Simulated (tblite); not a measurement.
# Run report: C₂H₁₄N₂Si₃, geometry relaxation (part 1 of 2)

System: C₂H₁₄N₂Si₃, SMILES C[Si](C)(N[SiH3])N[SiH3].
Method: GFN2-xTB geometry optimisation, gas phase (tblite 0.8.0).

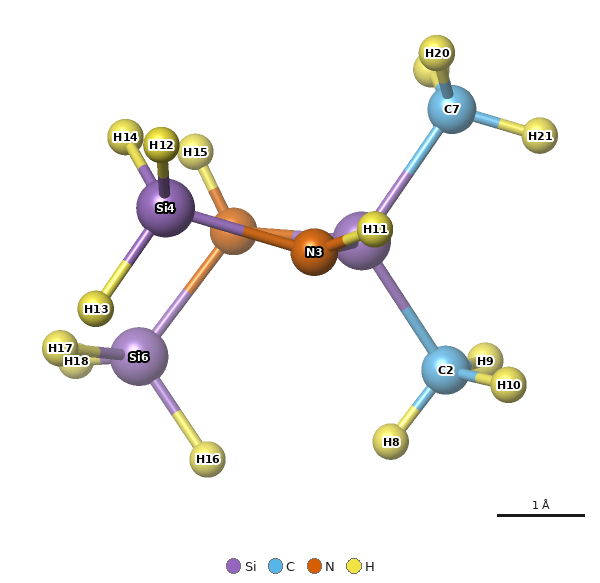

Fig. 1: The starting structure (ball-and-stick view, seen at a tilt; atoms are numbered from 1 in the order of the input). Bond lengths as drawn: C–H 1.01 to 1.06 Å, C–Si 1.84 to 1.85 Å, H–N 1.01 to 1.02 Å, H–Si 1.40 to 1.44 Å and N–Si 1.80 to 1.84 Å.

### Input
```
{"job": {"kind": "relax", "xc": "GFN2-xTB", "basis": "xTB"}, "charge": 0, "multiplicity": 1}
Si     1.366615     0.461221    -0.339647
C      2.632013     0.806225     0.948763
N     -0.042262     1.629469    -0.187060
Si    -1.680648     0.880387    -0.363402
N      0.762724    -1.256788    -0.108007
Si     0.077806    -1.644962     1.515411
C      2.131396     0.620380    -2.013643
H      2.237340     0.568921     1.878658
H      3.491838     0.294198     0.795172
H      2.816978     1.851862     0.938251
H      0.111056     2.531463    -0.612018
H     -2.514684     1.771178    -1.121300
H     -2.257104     0.731756     0.922598
H     -1.584516    -0.350519    -1.024254
H      0.291688    -1.651606    -0.916733
H      0.806991    -0.930675     2.514313
H     -1.288468    -1.248137     1.549918
H      0.178439    -3.044269     1.762492
H      2.371543    -0.307633    -2.378691
H      1.454021     1.088037    -2.652482
H      3.007102     1.198481    -1.916579
```

The first line tells a small driver script what to run in tblite; the rest is the geometry in Å.

Hardware: 1 CPU thread, shared host.

Launched with:
```bash
OMP_NUM_THREADS=1 python <driver script> task.json out
```

### The program's output
```
step      E/eV     max force
  0    -612.06958    3.232
  1    -612.63652    1.593
  2    -612.78715    0.580
  3    -612.81619    0.446
  4    -612.90039    0.822
  5    -612.96784    0.647
  6    -613.00367    0.335
  7    -613.01785    0.310
  8    -613.04210    0.444
  9    -613.06536    0.436
 10    -613.08558    0.333
 11    -613.10045    0.250
 12    -613.11484    0.368
 13    -613.13167    0.481
 14    -613.14937    0.364
 15    -613.15942    0.197
 16    -613.16377    0.153
 17    -613.16740    0.191
 18    -613.17192    0.214
 19    -613.17829    0.200
 20    -613.18527    0.187
 21    -613.19094    0.146
 22    -613.19503    0.144
 23    -613.19911    0.227
 24    -613.20465    0.185
 25    -613.21202    0.256
 26    -613.22009    0.237
 27    -613.22729    0.210
 28    -613.23286    0.143
 29    -613.23700    0.120
 30    -613.23957    0.100
 31    -613.24128    0.092
 32    -613.24299    0.076
 33    -613.24511    0.100
 34    -613.24745    0.111
 35    -613.24944    0.086
 36    -613.25080    0.069
 37    -613.25176    0.064
 38    -613.25257    0.073
 39    -613.25335    0.066
 40    -613.25421    0.071
 41    -613.25521    0.083
 42    -613.25624    0.075
 43    -613.25710    0.070
 44    -613.25773    0.043
 45    -613.25826    0.050
 46    -613.25882    0.066
 47    -613.25947    0.049
 48    -613.26006    0.049
 49    -613.26057    0.043
 50    -613.26110    0.055
 51    -613.26177    0.066
 52    -613.26244    0.052
 53    -613.26291    0.042
 54    -613.26315    0.034
 55    -613.26334    0.030
 56    -613.26362    0.037
 57    -613.26399    0.043
 58    -613.26436    0.047
 59    -613.26465    0.039
 60    -613.26485    0.035
 61    -613.26506    0.037
 62    -613.26530    0.032
 63    -613.26555    0.034
 64    -613.26578    0.037
 65    -613.26602    0.037
 66    -613.26635    0.044
 67    -613.26681    0.052
 68    -613.26737    0.052
 69    -613.26801    0.045
 70    -613.26862    0.042
 71    -613.26909    0.044
 72    -613.26943    0.046
 73    -613.26991    0.061
 74    -613.27063    0.069
 75    -613.27281    0.084
 76    -613.27419    0.078
 77    -613.27566    0.135
 78    -613.27673    0.061
 79    -613.27792    0.070
 80    -613.27953    0.145
 81    -613.28059    0.089
 82    -613.28169    0.073
 83    -613.28294    0.118
 84    -613.28365    0.089
 85    -613.28443    0.087
 86    -613.28572    0.111
 87    -613.28651    0.063
 88    -613.28690    0.053
 89    -613.28724    0.050
 90    -613.28751    0.049
 91    -613.28824    0.052
 92    -613.28894    0.055
 93    -613.28965    0.052
 94    -613.29010    0.044
 95    -613.29044    0.044
 96    -613.29075    0.052
 97    -613.29112    0.050
 98    -613.29165    0.034
 99    -613.29194    0.041
100    -613.29236    0.046
101    -613.29266    0.040
102    -613.29293    0.034
103    -613.29312    0.027
104    -613.29325    0.021
105    -613.29336    0.018
106    -613.29345    0.019
107    -613.29352    0.022
108    -613.29360    0.019
109    -613.29370    0.022
110    -613.29380    0.030
111    -613.29389    0.029
112    -613.29397    0.021
113    -613.29405    0.021
114    -613.29414    0.025
115    -613.29424    0.022
116    -613.29432    0.022
117    -613.29439    0.016
118    -613.29445    0.018
119    -613.29450    0.019
120    -613.29456    0.016
121    -613.29461    0.012
122    -613.29465    0.018
123    -613.29471    0.024
124    -613.29478    0.023
125    -613.29486    0.019
126    -613.29495    0.020
127    -613.29505    0.022
128    -613.29516    0.029
129    -613.29527    0.021
130    -613.29536    0.025
131    -613.29543    0.017
132    -613.29549    0.017
133    -613.29557    0.018
134    -613.29564    0.021
135    -613.29573    0.022
136    -613.29581    0.018
137    -613.29589    0.017
138    -613.29596    0.020
139    -613.29604    0.020
140    -613.29610    0.020
141    -613.29615    0.018
142    -613.29621    0.017
143    -613.29631    0.028
144    -613.29643    0.033
145    -613.29655    0.023
146    -613.29665    0.021
147    -613.29672    0.015
148    -613.29679    0.029
149    -613.29688    0.033
150    -613.29697    0.025
151    -613.29706    0.017
152    -613.29712    0.027
153    -613.29720    0.036
154    -613.29730    0.036
155    -613.29742    0.025
156    -613.29753    0.019
157    -613.29761    0.020
158    -613.29769    0.024
159    -613.29777    0.021
160    -613.29784    0.017
161    -613.29790    0.017
162    -613.29796    0.019
163    -613.29806    0.023
164    -613.29814    0.023
165    -613.29822    0.024
166    -613.29830    0.019
167    -613.29838    0.024
168    -613.29845    0.025
169    -613.29849    0.015
170    -613.29852    0.016
171    -613.29854    0.014
172    -613.29857    0.013
173    -613.29859    0.012
174    -613.29861    0.016
175    -613.29863    0.012
176    -613.29865    0.010
177    -613.29867    0.010
178    -613.29869    0.010
179    -613.29871    0.012
180    -613.29873    0.012
181    -613.29876    0.014
182    -613.29878    0.012
183    -613.29881    0.010
184    -613.29882    0.009
185    -613.29885    0.012
186    -613.29888    0.015
187    -613.29891    0.013
188    -613.29894    0.011
189    -613.29896    0.011
190    -613.29898    0.016
191    -613.29902    0.017
192    -613.29906    0.016
193    -613.29908    0.012
194    -613.29910    0.009
195    -613.29912    0.014
196    -613.29916    0.017
197    -613.29921    0.016
198    -613.29925    0.013
199    -613.29928    0.014
200    -613.29932    0.015
201    -613.29932    0.015
202    -613.30026    0.030
203    -613.30040    0.096
204    -613.30102    0.013
205    -613.30153    0.015
206    -613.30198    0.092
207    -613.30270    0.022
208    -613.30344    0.039
209    -613.30379    0.097
210    -613.30439    0.048
211    -613.30474    0.054
212    -613.30462    0.119
213    -613.30475    0.085
214    -613.30499    0.049
215    -613.30539    0.039
216    -613.30540    0.050
217    -613.30561    0.021
218    -613.30563    0.035
219    -613.30577    0.032
220    -613.30592    0.022
221    -613.30602    0.016
222    -613.30607    0.017
223    -613.30614    0.008
```

### Trajectory as extended XYZ (Å, eV, eV/Å), 11 of the 26 frames kept, from step=0 to step=223
```
21
Properties=species:S:1:pos:R:3:forces:R:3 step=0 energy=-612.06958
Si    1.3666    0.4612   -0.3396   -3.0170  -1.0690   0.4510
C     2.6320    0.8062    0.9488   -1.4790   1.3900  -0.1420
N    -0.0423    1.6295   -0.1871   -0.2250  -2.0000  -0.3100
Si   -1.6806    0.8804   -0.3634    1.6650   2.0870   0.1230
N     0.7627   -1.2568   -0.1080    0.2000   1.3580   1.2080
Si    0.0778   -1.6450    1.5154    0.7780   0.3560  -1.9480
C     2.1314    0.6204   -2.0136   -0.1790   0.6600   0.8450
H     2.2373    0.5689    1.8787   -0.4660  -0.3720   1.6830
H     3.4918    0.2942    0.7952    2.4830  -1.4190  -0.4260
H     2.8170    1.8519    0.9383    0.4050   0.8870   0.0850
H     0.1111    2.5315   -0.6120   -0.1280  -0.1000   0.0620
H    -2.5147    1.7712   -1.1213   -0.2470   0.4470  -0.3910
H    -2.2571    0.7318    0.9226   -0.3540  -0.0160   0.9430
H    -1.5845   -0.3505   -1.0243   -0.0400  -1.2000  -0.7580
H     0.2917   -1.6516   -0.9167    0.1750   0.0870   0.4120
H     0.8070   -0.9307    2.5143    0.3800   0.2990   0.4230
H    -1.2885   -1.2481    1.5499   -0.8500   0.0760   0.1690
H     0.1784   -3.0443    1.7625    0.1460  -0.8700  -0.0370
H     2.3715   -0.3076   -2.3787    0.6410  -1.9980  -1.0070
H     1.4540    1.0880   -2.6525   -0.8330   0.7420  -1.1940
H     3.0071    1.1985   -1.9166    0.9440   0.6560  -0.1900
21
Properties=species:S:1:pos:R:3:forces:R:3 step=18 energy=-613.17192
Si    1.3427    0.4485   -0.3397   -0.1910  -0.0410   0.0870
C     2.6253    0.9077    0.9882   -0.0320   0.0000  -0.0100
N    -0.0963    1.4472   -0.3875    0.0800   0.1030   0.0410
Si   -1.7645    0.9883   -0.4362    0.0270   0.1150   0.0950
N     0.8031   -1.1633    0.0538   -0.0120  -0.0120  -0.1240
Si    0.0932   -1.7107    1.5344    0.0680  -0.0890  -0.0710
C     2.1442    0.5698   -2.0655   -0.0350  -0.0260   0.0130
H     2.2693    0.6709    1.9851   -0.0040   0.0550  -0.0360
H     3.5312    0.3315    0.8219   -0.0160   0.0110   0.0170
H     2.9019    1.9563    0.9701   -0.0530   0.0360  -0.0310
H     0.0606    2.4461   -0.3906    0.0240  -0.1750   0.0220
H    -2.4687    2.0232   -1.1904   -0.0120   0.0990  -0.0860
H    -2.3262    0.9300    0.9168   -0.0250  -0.0080   0.0540
H    -1.9139   -0.3038   -1.0981    0.0310  -0.0350  -0.0450
H     0.5059   -1.7060   -0.7456    0.1010   0.0830   0.0710
H     0.7946   -1.0509    2.6265    0.0680  -0.0100   0.0650
H    -1.3408   -1.4586    1.6846   -0.0970   0.0460  -0.0370
H     0.2912   -3.1604    1.5273    0.0560  -0.0730   0.0150
H     2.4308   -0.3920   -2.4755   -0.0140  -0.0260   0.0210
H     1.4507    1.0385   -2.7562    0.0200  -0.0500  -0.0610
H     3.0359    1.1870   -2.0318    0.0170  -0.0050   0.0020
21
Properties=species:S:1:pos:R:3:forces:R:3 step=45 energy=-613.25826
Si    1.2986    0.4176   -0.3230    0.0080   0.0210   0.0270
C     2.5349    1.0476    0.9724    0.0130   0.0230   0.0290
N    -0.0956    1.4674   -0.3066    0.0040   0.0360   0.0230
Si   -1.7932    1.1759   -0.4338    0.0070  -0.0160  -0.0240
N     0.8667   -1.2231    0.0488   -0.0310   0.0000  -0.0200
Si    0.1689   -1.8739    1.4904    0.0100  -0.0100   0.0030
C     2.0943    0.4235   -2.0527   -0.0050  -0.0120  -0.0060
H     2.1472    0.9357    1.9783   -0.0150  -0.0040   0.0170
H     3.4695    0.5000    0.9167   -0.0050  -0.0190   0.0020
H     2.7635    2.0981    0.8235    0.0000   0.0220  -0.0110
H     0.1319    2.4336   -0.1311    0.0220  -0.0100   0.0230
H    -2.3676    2.2866   -1.2031    0.0160   0.0110  -0.0100
H    -2.4365    1.1359    0.8854    0.0060  -0.0170   0.0360
H    -1.9690   -0.0909   -1.1349   -0.0160  -0.0420  -0.0210
H     0.7632   -1.8079   -0.7645   -0.0180   0.0000   0.0120
H     0.8814   -1.2725    2.6156   -0.0120  -0.0070   0.0220
H    -1.2731   -1.6177    1.6126    0.0160   0.0110  -0.0120
H     0.4063   -3.3210    1.4219   -0.0050   0.0250  -0.0120
H     2.4201   -0.5685   -2.3458    0.0190  -0.0100  -0.0260
H     1.3942    0.7806   -2.8002    0.0020  -0.0100  -0.0270
H     2.9640    1.0720   -2.0781   -0.0140   0.0080  -0.0250
```

Time and hardware: the GFN2-xTB geometry optimisation behind this (21 atoms in its input) took 7.9 s of wall time on one thread of Arm Neoverse V1. The machine was shared with other jobs, which can slow a run.
